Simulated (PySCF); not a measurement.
# Single-point calculation, with input and output: CHF2

- system: CHF2, multiplicity 2
- method: BHLYP/def2-SVPD, UKS (PySCF 2.14.0)

The geometry was optimised with PBE0-D4/def2-TZVP.

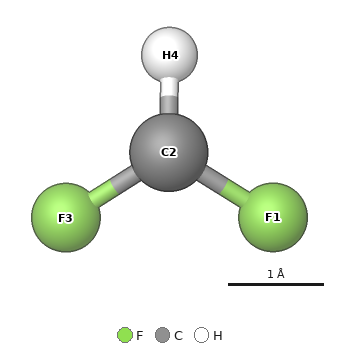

Fig. 1: The input geometry (ball-and-stick view, seen on its broad side; atoms are numbered from 1 in the order of the input).

### Input (job.py)
```python
from pyscf import gto, dft

molecule = gto.Mole()
molecule.atom = 'F -0.698039 -0.343237 1.070833; C 0.046660 0.062466 0.058462; F 1.036779 -0.779323 -0.176816; H 0.352224 1.107349 0.117926'
molecule.basis = 'def2-svpd'
molecule.spin = 1
molecule.charge = 0
molecule.max_memory = 1860
molecule.verbose = 3
molecule.build()

mf = dft.UKS(molecule, xc='bhandhlyp')
mf.conv_tol = 1e-10
mf.grids.level = 5
mf.kernel()
if not mf.converged:
    mf = mf.newton().run(mf.mo_coeff, mf.mo_occ)

etot = mf.e_tot
print('E = %.10f Eh' % etot)
```

Launch command:
```bash
OMP_NUM_THREADS=1 python job.py
```

### Output
```
[file] SyntaxWarning: invalid escape sequence '\W'
  S = {(paw_set(r)[0], bool(re.search(r"spin_orbit\W+true|paw_fr", str((r.get("files") or {}).get("input") or "")) or re.search("(?i)spin.orbit\W+(value\W+)?(true|yes)|value\W+spin-orbit", json.dumps(r.get("inputs"), default=str)))) for r in records}

WARN: HOMO -0.130971490059777 >= LUMO -0.130971490059776

converged SCF energy = -238.052278378787  <S^2> = 0.75321245  2S+1 = 2.0032099
E = -238.0522783788 Eh
```

### Key numbers

| quantity | value |
| --- | --- |
| outcome | converged |
| total energy | −238.052278 hartree |
| basis functions | 74 |
| ⟨S²⟩ | 0.753 |
| dipole moment | 1.51 D |
| hardware | 1 thread of Arm Neoverse V2, 112 GiB of memory available, shared host |
| wall time | 14 s |
| peak memory | 0.37 GiB |
